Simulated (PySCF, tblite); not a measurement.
# C10H10Fe: changes of charge

Aim: compute the changes of charge of C10H10Fe.

Programs: tblite 0.8.0 and PySCF 2.14.0, with routines of our own; each step states its level. All values are computed. Atoms count from 0.

## 1. The system as given

21 atoms, charge 0, multiplicity 1; geometry from: start built from the parent or by distance geometry.

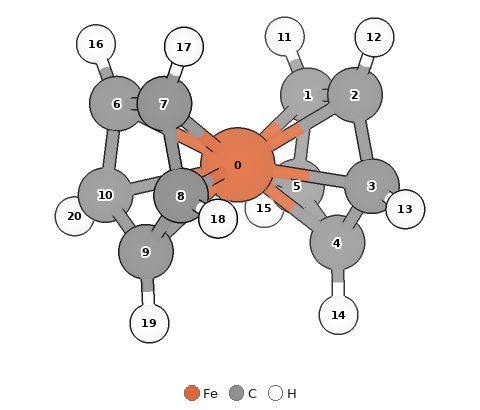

The starting geometry (iron orange, carbon grey, hydrogen white); sticks join atoms by distance alone.

## 2. Optimising the geometry with GFN2-xTB

What the job is given:

```
{"job": {"kind": "relax", "xc": "GFN2-xTB", "basis": "xTB"}, "charge": 0, "multiplicity": 1}
Fe     0.016600    -0.004400    -0.004900
C      1.200700     0.008400     1.615100
C      0.393500     1.147600     1.639000
C     -0.983400     0.732600     1.613700
C     -0.987700    -0.711600     1.646600
C      0.359400    -1.153400     1.628600
C      1.213200     0.006900    -1.648400
C      0.386400     1.163600    -1.631700
C     -0.971900     0.707600    -1.637300
C     -0.990600    -0.713900    -1.630500
C      0.367500    -1.156000    -1.643200
H      2.291700    -0.009700     1.619400
H      0.704000     2.192100     1.631800
H     -1.852700     1.358100     1.603000
H     -1.874300    -1.328600     1.614200
H      0.698000    -2.186000     1.639200
H      2.302800     0.007000    -1.614800
H      0.708200     2.178600    -1.620200
H     -1.863700     1.360400    -1.606600
H     -1.852900    -1.348000    -1.605700
H      0.703100    -2.175000    -1.611000
```

Command:

```bash
OMP_NUM_THREADS=1 python redox_run.py task.json out
```

This one command runs all jobs of the session in turn.

Standard output:

```text
step      E/eV     max force
  0    -804.74580    1.408
  1    -804.82236    0.624
  2    -804.84478    0.325
  3    -804.86658    0.255
  4    -804.87387    0.196
  5    -804.88452    0.214
  6    -804.89957    0.305
  7    -804.92481    0.368
  8    -804.95120    0.360
  9    -804.97057    0.277
 10    -804.98453    0.246
 11    -805.00006    0.285
 12    -805.01565    0.282
 13    -805.02702    0.216
 14    -805.03289    0.208
 15    -805.03582    0.131
 16    -805.03769    0.091
 17    -805.03854    0.052
 18    -805.03891    0.052
 19    -805.03923    0.046
 20    -805.03961    0.056
 21    -805.03989    0.047
 22    -805.04003    0.024
 23    -805.04008    0.018
 24    -805.04013    0.018
 25    -805.04017    0.016
 26    -805.04020    0.012
 27    -805.04022    0.012
 28    -805.04023    0.009
```

Relaxation path:

| step | energy from step 0 (eV) | largest force (eV/Å) |
| --- | --- | --- |
| 0 | 0.0000 | 1.4083 |
| 1 | -0.0766 | 0.6235 |
| 2 | -0.0990 | 0.3253 |
| 3 | -0.1208 | 0.2550 |
| 4 | -0.1281 | 0.1958 |
| 5 | -0.1387 | 0.2143 |
| 6 | -0.1538 | 0.3050 |
| 7 | -0.1790 | 0.3676 |
| 8 | -0.2054 | 0.3600 |
| 9 | -0.2248 | 0.2767 |
| 10 | -0.2387 | 0.2461 |
| 11 | -0.2543 | 0.2853 |
| 12 | -0.2699 | 0.2817 |
| 13 | -0.2812 | 0.2162 |
| 14 | -0.2871 | 0.2079 |
| 15 | -0.2900 | 0.1309 |
| 16 | -0.2919 | 0.0909 |
| 17 | -0.2927 | 0.0521 |
| 18 | -0.2931 | 0.0523 |
| 19 | -0.2934 | 0.0457 |
| 20 | -0.2938 | 0.0556 |
| 21 | -0.2941 | 0.0468 |
| 22 | -0.2942 | 0.0237 |
| 23 | -0.2943 | 0.0180 |
| 24 | -0.2943 | 0.0179 |
| 25 | -0.2944 | 0.0162 |
| 26 | -0.2944 | 0.0122 |
| 27 | -0.2944 | 0.0122 |
| 28 | -0.2944 | 0.0093 |

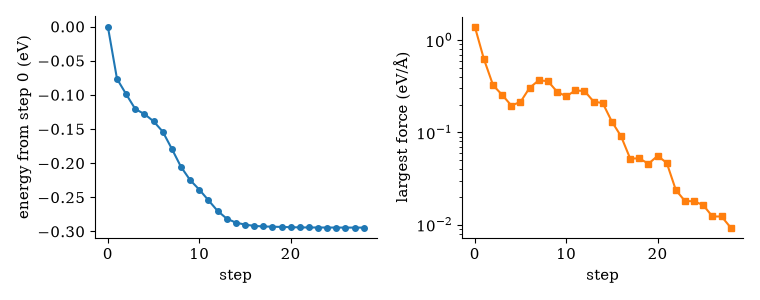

Energy and largest force along the relaxation.

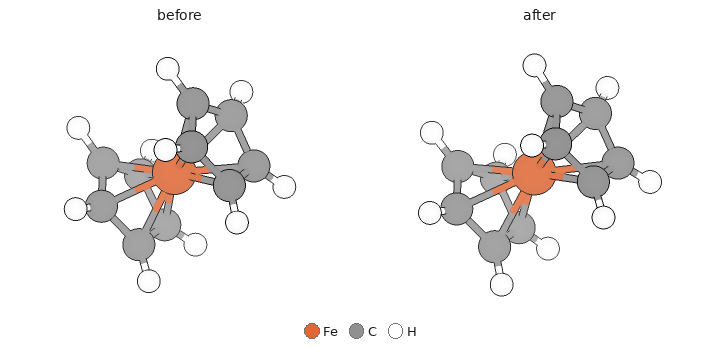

Before and after, at one scale.

Close pairs (by a distance rule), those that changed most:

| bond | before (Å) | after (Å) | change (Å) |
| --- | --- | --- | --- |
| Fe0–C1 | 2.007 | 2.160 | +0.153 |
| Fe0–C5 | 2.026 | 2.159 | +0.132 |
| Fe0–C10 | 2.033 | 2.159 | +0.126 |
| Fe0–C6 | 2.033 | 2.158 | +0.125 |
| Fe0–C8 | 2.037 | 2.159 | +0.122 |
| Fe0–C7 | 2.037 | 2.158 | +0.121 |
| Fe0–C9 | 2.040 | 2.159 | +0.119 |
| Fe0–C3 | 2.040 | 2.158 | +0.117 |

The final coordinates are the input of the step that follows.

## 3. Infrared spectrum with GFN2-xTB

What the job is given:

```
{"job": {"kind": "ir", "xc": "GFN2-xTB", "basis": "xTB"}, "charge": 0, "multiplicity": 1}
Fe     0.000091     0.003143    -0.000669
C      1.199797    -0.000315     1.795699
C      0.374794     1.147509     1.791872
C     -0.971723     0.717255     1.788665
C     -0.978941    -0.696316     1.790282
C      0.363240    -1.139785     1.794300
C      1.202044     0.000839    -1.793400
C      0.371606     1.144869    -1.793435
C     -0.973077     0.708956    -1.793530
C     -0.973949    -0.704500    -1.793028
C      0.370302    -1.142092    -1.792801
H      2.274565    -0.006060     1.861818
H      0.711901     2.168586     1.851320
H     -1.838019     1.353580     1.847381
H     -1.852091    -1.323496     1.848920
H      0.690758    -2.163600     1.856278
H      2.277153     0.000281    -1.852502
H      0.704432     2.167024    -1.853144
H     -1.842349     1.341363    -1.853561
H     -1.843943    -1.336277    -1.852358
H      0.701303    -2.164882    -1.851823
```

Standard output:

```text
mode    cm-1     km/mol
  1      12.8      0.00
  2      91.7      0.00
  3      91.9      0.00
  4     135.4      0.00
  5     221.7      0.00
  6     221.8      0.00
  7     310.8      7.37
  8     370.7      9.96
  9     370.9      9.89
 10     520.0      0.00
 11     520.0      0.00
 12     527.7      0.00
 13     527.7      0.00
 14     760.4      6.26
 15     767.3      0.00
 16     771.3      0.00
 17     771.3      0.00
 18     774.5      0.00
 19     774.9      0.00
 20     781.9      0.00
 21     781.9      0.00
 22     789.7     11.71
 23     790.1     11.68
 24     817.6      0.01
 25     817.7      0.01
 26     827.9      0.00
 27     828.1      0.00
 28    1031.4      0.03
 29    1031.6      0.01
 30    1032.8     11.08
 31    1033.0     11.09
 32    1060.2      0.00
 33    1060.4      0.00
 34    1066.4      0.00
 35    1066.5      0.01
 36    1165.2      0.00
 37    1171.6     17.26
 38    1209.6      0.00
 39    1209.8      0.01
 40    1343.6      0.00
 41    1343.6      0.00
 42    1370.9      0.00
 43    1371.0      0.00
 44    1408.7     16.10
 45    1408.9     15.88
 46    1410.2      0.11
 47    1410.4      0.04
 48    3101.1      0.12
 49    3101.7      0.35
 50    3105.6      0.16
 51    3106.1      0.24
 52    3117.9    109.16
 53    3118.5     54.58
 54    3119.2    132.96
 55    3119.5     10.29
 56    3124.2      0.93
 57    3125.5     19.55
ZPE 420.624  H(298)-E 450.432  G(298)-E 332.645 kJ/mol  S 395.06 J/(mol K)
```

Which atoms move in the most intense modes:

| cm⁻¹ | km/mol | atoms |
| --- | --- | --- |
| 790 | 11.7 | H13 16 %, H18 16 %, H15 13 %, H20 12 % |
| 1172 | 17.3 |  |
| 1409 | 16.1 | C8 11 %, C10 10 % |
| 1409 | 15.9 |  |
| 3118 | 109.2 | H12 33 %, H14 28 %, H11 18 % |
| 3118 | 54.6 | H19 31 %, H16 28 %, H18 14 %, H17 13 % |
| 3119 | 133.0 | H13 21 %, H15 19 %, H11 18 %, H20 15 % |
| 3126 | 19.6 | H13 13 %, H14 12 %, H17 11 % |

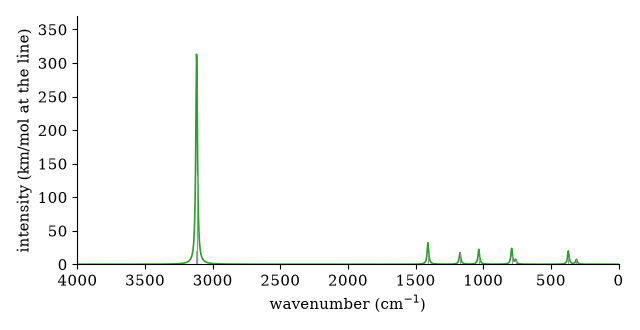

The infrared spectrum from these modes, unscaled. Lines are broadened to a width of 14 cm⁻¹ (Lorentzian).

## 4. Single point (C₁₀H₁₀Fe): B97-2/ma-def2-SVP

Geometry: PBE0-D3(BJ)/def2-SVP.

What the job is given:

```
{"job": {"kind": "sp", "xc": "B97-2", "basis": "ma-def2-SVP", "grid": 2}, "charge": 0, "multiplicity": 1}
Fe     0.000321     0.001711     0.000374
C      1.211434    -0.000304     1.638148
C      0.376095     1.155187     1.635854
C     -0.980919     0.717968     1.634323
C     -0.984428    -0.707779     1.635260
C      0.370408    -1.151654     1.637345
C      1.212814     0.001082    -1.637397
C      0.374985     1.154611    -1.636754
C     -0.980939     0.714428    -1.636074
C     -0.981281    -0.711200    -1.635850
C      0.374426    -1.152037    -1.636375
H      2.300191    -0.003008     1.619510
H      0.715138     2.189793     1.615236
H     -1.860150     1.359983     1.611914
H     -1.866789    -1.345515     1.613711
H      0.704361    -2.187940     1.618152
H      2.301558     0.000811    -1.617774
H      0.711723     2.189982    -1.616711
H     -1.861608     1.354517    -1.614996
H     -1.862252    -1.350867    -1.614579
H      0.710647    -2.187569    -1.616088
```

Standard output:

```text
coarse grid: 83976 points
cycle   1  E = -1637.4044186534  dE =  1.393e+01  |g| = 5.819e+00  |ddm| = 2.280e+01
cycle   2  E = -1593.5248865639  dE =  4.388e+01  |g| = 1.345e+01  |ddm| = 3.756e+02
cycle   3  E = -1637.3400232874  dE = -4.382e+01  |g| = 6.995e+00  |ddm| = 3.206e+02
cycle   4  E = -1645.4210140400  dE = -8.081e+00  |g| = 5.190e+00  |ddm| = 5.532e+01
cycle   5  E = -1645.1931125031  dE =  2.279e-01  |g| = 5.341e+00  |ddm| = 6.693e+00
cycle   6  E = -1645.0357346854  dE =  1.574e-01  |g| = 5.394e+00  |ddm| = 3.796e-01
cycle   7  E = -1645.5070324738  dE = -4.713e-01  |g| = 5.196e+00  |ddm| = 2.862e+00
cycle   8  E = -1646.1420310114  dE = -6.350e-01  |g| = 4.955e+00  |ddm| = 4.374e+00
cycle   9  E = -1647.6804715279  dE = -1.538e+00  |g| = 4.161e+00  |ddm| = 2.909e+00
cycle  10  E = -1634.3542072586  dE =  1.333e+01  |g| = 5.797e+00  |ddm| = 4.139e+03
cycle  11  E = -1647.1726510692  dE = -1.282e+01  |g| = 4.481e+00  |ddm| = 4.139e+03
cycle  12  E = -1645.8074883133  dE =  1.365e+00  |g| = 5.167e+00  |ddm| = 2.576e+00
cycle  13  E = -1645.4635731255  dE =  3.439e-01  |g| = 5.278e+00  |ddm| = 4.048e+00
cycle  14  E = -1648.3122052033  dE = -2.849e+00  |g| = 3.792e+00  |ddm| = 1.225e+01
cycle  15  E = -1646.3060130373  dE =  2.006e+00  |g| = 4.943e+00  |ddm| = 4.583e+00
cycle  16  E = -1645.8415083709  dE =  4.645e-01  |g| = 5.116e+00  |ddm| = 1.513e+00
cycle  17  E = -1646.3258796103  dE = -4.844e-01  |g| = 4.926e+00  |ddm| = 1.975e+00
cycle  18  E = -1645.6338549340  dE =  6.920e-01  |g| = 5.219e+00  |ddm| = 1.552e+00
cycle  19  E = -1647.7343347878  dE = -2.100e+00  |g| = 4.063e+00  |ddm| = 2.452e+01
cycle  20  E = -1650.1684200514  dE = -2.434e+00  |g| = 1.510e+00  |ddm| = 2.450e+01
cycle  21  E = -1650.4942717434  dE = -3.259e-01  |g| = 1.690e-01  |ddm| = 2.689e+00
cycle  22  E = -1650.4994005678  dE = -5.129e-03  |g| = 8.654e-02  |ddm| = 7.935e-01
cycle  23  E = -1650.5008351185  dE = -1.435e-03  |g| = 1.776e-02  |ddm| = 2.161e-01
cycle  24  E = -1650.5009022959  dE = -6.718e-05  |g| = 6.310e-03  |ddm| = 9.229e-02
cycle  25  E = -1650.5009071905  dE = -4.895e-06  |g| = 4.203e-03  |ddm| = 2.015e-02
cycle  26  E = -1650.5009092084  dE = -2.018e-06  |g| = 2.292e-03  |ddm| = 1.152e-02
final grid: 179056 points
cycle  27  E = -1650.5009224456  dE =  3.372e-05  |g| = 1.546e-02  |ddm| = 6.391e-02
cycle  28  E = -1650.4995223736  dE =  1.400e-03  |g| = 9.912e-02  |ddm| = 2.905e-01
cycle  29  E = -1650.5009573015  dE = -1.435e-03  |g| = 6.114e-04  |ddm| = 2.523e-01
cycle  30  E = -1650.5009573959  dE = -9.446e-08  |g| = 5.747e-05  |ddm| = 2.511e-03
cycle  31  E = -1650.5009573965  dE = -5.430e-10  |g| = 3.853e-05  |ddm| = 4.020e-04
converged SCF energy = -1650.5009573965
```

Wall time 1.9 min (1 thread of AMD EPYC 7R43, shared host); peak memory 1.3 GiB.

## 5. Geometry optimisation with GFN2-xTB

This step treats C10H10Fe+ (doublet).

What the job is given:

```
{"job": {"kind": "relax", "xc": "GFN2-xTB", "basis": "xTB"}, "charge": 1, "multiplicity": 2}
Fe     0.014200    -0.002200    -0.005700
C      1.192000     0.008200     1.739000
C      0.395200     1.145700     1.720700
C     -0.983000     0.739100     1.635200
C     -0.990300    -0.708800     1.670100
C      0.355800    -1.147800     1.713800
C      1.205100     0.007900    -1.772200
C      0.386100     1.161300    -1.714900
C     -0.972800     0.711000    -1.659800
C     -0.991700    -0.714400    -1.653300
C      0.366700    -1.151100    -1.727000
H      2.284400    -0.012400     1.774600
H      0.713900     2.188700     1.726000
H     -1.849100     1.369500     1.612300
H     -1.876400    -1.327100     1.626300
H      0.697900    -2.180600     1.738500
H      2.296000     0.007700    -1.769900
H      0.713900     2.175500    -1.716700
H     -1.862700     1.367000    -1.617600
H     -1.852200    -1.351500    -1.616700
H      0.708000    -2.169600    -1.707500
```

Standard output:

```text
step      E/eV     max force
  0    -793.38025    1.558
  1    -793.45609    0.625
  2    -793.47748    0.281
  3    -793.49728    0.256
  4    -793.50433    0.200
  5    -793.51306    0.198
  6    -793.52625    0.268
  7    -793.55172    0.406
  8    -793.58188    0.440
  9    -793.60461    0.420
 10    -793.61976    0.376
 11    -793.63190    0.301
 12    -793.64237    0.271
 13    -793.65085    0.180
 14    -793.65522    0.104
 15    -793.65736    0.091
 16    -793.65914    0.103
 17    -793.66045    0.068
 18    -793.66109    0.055
 19    -793.66141    0.047
 20    -793.66167    0.041
 21    -793.66188    0.036
 22    -793.66199    0.021
 23    -793.66204    0.015
 24    -793.66207    0.018
 25    -793.66212    0.021
 26    -793.66216    0.019
 27    -793.66219    0.013
 28    -793.66222    0.012
 29    -793.66224    0.013
 30    -793.66227    0.011
 31    -793.66228    0.007
```

Step by step:

| step | energy from step 0 (eV) | largest force (eV/Å) |
| --- | --- | --- |
| 0 | 0.0000 | 1.5585 |
| 1 | -0.0758 | 0.6250 |
| 2 | -0.0972 | 0.2807 |
| 3 | -0.1170 | 0.2563 |
| 4 | -0.1241 | 0.2001 |
| 5 | -0.1328 | 0.1980 |
| 6 | -0.1460 | 0.2685 |
| 7 | -0.1715 | 0.4060 |
| 8 | -0.2016 | 0.4402 |
| 9 | -0.2244 | 0.4195 |
| 10 | -0.2395 | 0.3755 |
| 11 | -0.2516 | 0.3006 |
| 12 | -0.2621 | 0.2706 |
| 13 | -0.2706 | 0.1803 |
| 14 | -0.2750 | 0.1038 |
| 15 | -0.2771 | 0.0910 |
| 16 | -0.2789 | 0.1026 |
| 17 | -0.2802 | 0.0683 |
| 18 | -0.2808 | 0.0553 |
| 19 | -0.2812 | 0.0472 |
| 20 | -0.2814 | 0.0408 |
| 21 | -0.2816 | 0.0365 |
| 22 | -0.2817 | 0.0208 |
| 23 | -0.2818 | 0.0152 |
| 24 | -0.2818 | 0.0178 |
| 25 | -0.2819 | 0.0206 |
| 26 | -0.2819 | 0.0185 |
| 27 | -0.2819 | 0.0134 |
| 28 | -0.2820 | 0.0124 |
| 29 | -0.2820 | 0.0133 |
| 30 | -0.2820 | 0.0108 |
| 31 | -0.2820 | 0.0073 |

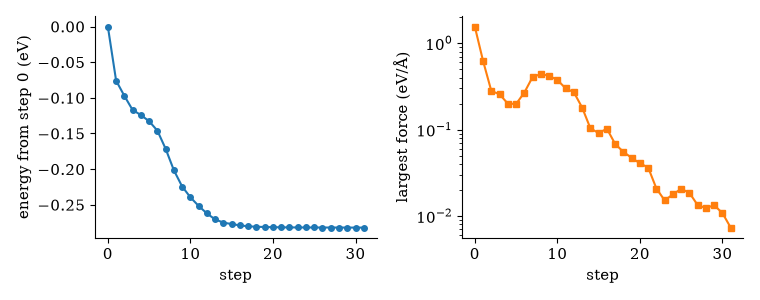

Energy and largest force along the relaxation.

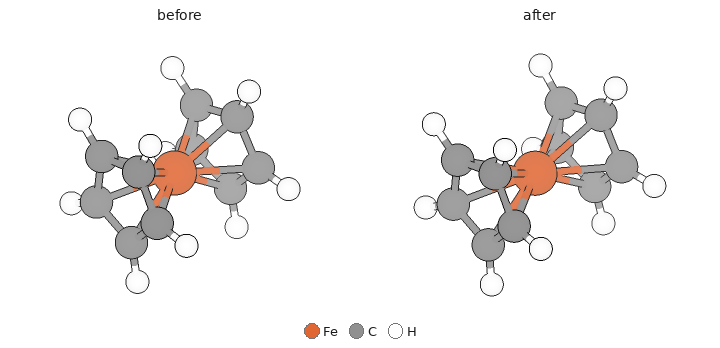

Before and after, at one scale.

Distances of close pairs at the start and the end, largest changes first:

| bond | before (Å) | after (Å) | change (Å) |
| --- | --- | --- | --- |
| Fe0–C8 | 2.054 | 2.183 | +0.129 |
| Fe0–C9 | 2.058 | 2.184 | +0.126 |
| Fe0–C3 | 2.058 | 2.183 | +0.125 |
| Fe0–C5 | 2.094 | 2.202 | +0.107 |
| Fe0–C1 | 2.105 | 2.212 | +0.107 |
| Fe0–C4 | 2.078 | 2.184 | +0.106 |
| Fe0–C10 | 2.099 | 2.202 | +0.102 |
| Fe0–C7 | 2.101 | 2.200 | +0.099 |

The final coordinates are the input of the step that follows.

## 6. Vibrational analysis with GFN2-xTB

What the job is given:

```
{"job": {"kind": "ir", "xc": "GFN2-xTB", "basis": "xTB"}, "charge": 1, "multiplicity": 2}
Fe     0.020968     0.004708    -0.000737
C      1.199009    -0.000423     1.871523
C      0.376454     1.150351     1.844757
C     -0.972507     0.723436     1.805427
C     -0.982756    -0.692334     1.808956
C      0.359651    -1.139050     1.849642
C      1.202076     0.001695    -1.870111
C      0.372108     1.147176    -1.847211
C     -0.973965     0.711415    -1.810567
C     -0.975141    -0.704244    -1.810513
C      0.370146    -1.142275    -1.847395
H      2.270244    -0.008286     1.978530
H      0.713297     2.169060     1.931911
H     -1.838443     1.360747     1.859493
H     -1.857425    -1.317094     1.866353
H      0.682047    -2.162128     1.940500
H      2.273584     0.000954    -1.973065
H      0.702266     2.168081    -1.933315
H     -1.843782     1.342764    -1.868125
H     -1.845701    -1.334633    -1.868112
H      0.698696    -2.163808    -1.932852
```

Standard output:

```text
mode    cm-1     km/mol
  1       3.8      0.01
  2      65.6      1.22
  3      66.3      1.20
  4     153.1      0.00
  5     214.5      0.08
  6     214.7      0.02
  7     299.9     11.53
  8     300.5     11.43
  9     334.9     13.27
 10     482.4      0.00
 11     483.7      0.00
 12     502.8      0.01
 13     505.5      0.01
 14     766.1      0.00
 15     766.1      0.02
 16     775.3     40.80
 17     780.5      0.38
 18     782.2      0.01
 19     782.4      0.00
 20     807.6      0.03
 21     807.7      0.08
 22     815.7      9.84
 23     815.9      9.65
 24     837.6      0.00
 25     837.9      0.01
 26     839.0      0.02
 27     839.2      0.02
 28    1024.0     18.17
 29    1024.1     17.88
 30    1024.3      1.09
 31    1024.3      1.15
 32    1048.7      0.01
 33    1049.4      0.01
 34    1057.3      0.01
 35    1057.5      0.02
 36    1158.3      0.00
 37    1165.9      0.20
 38    1191.7      0.03
 39    1192.0      0.01
 40    1303.6      0.00
 41    1304.8      0.00
 42    1348.7      0.00
 43    1350.4      0.00
 44    1389.4      0.52
 45    1389.4      0.52
 46    1392.4      0.00
 47    1392.4      0.00
 48    3116.6      0.03
 49    3116.9      0.02
 50    3118.4      0.04
 51    3118.9      0.05
 52    3130.9      0.03
 53    3131.4      0.02
 54    3133.2      0.00
 55    3133.4      0.01
 56    3134.4      0.11
 57    3137.1      2.36
ZPE 418.937  H(298)-E 449.526  G(298)-E 323.075 kJ/mol  S 424.12 J/(mol K)
```

The strongest bands and the atoms that carry them (share of the mass-weighted mode):

| cm⁻¹ | km/mol | atoms |
| --- | --- | --- |
| 300 | 11.5 | Fe0 55 % |
| 300 | 11.4 | Fe0 55 % |
| 335 | 13.3 | Fe0 69 % |
| 775 | 40.8 | H16 11 %, H20 10 %, H17 10 % |
| 816 | 9.8 | H12 17 %, H17 15 %, H14 12 %, H19 12 % |
| 816 | 9.7 | H13 17 %, H18 15 %, H11 15 %, H16 13 % |
| 1024 | 18.2 | H20 20 %, H18 20 % |
| 1024 | 17.9 | H19 23 %, H16 16 %, H17 13 % |

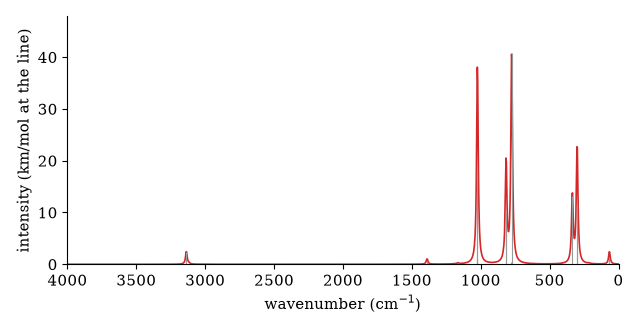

The infrared spectrum from these modes, unscaled. Lines are broadened to a width of 14 cm⁻¹ (Lorentzian).

(Continued in part 2 of 2.)
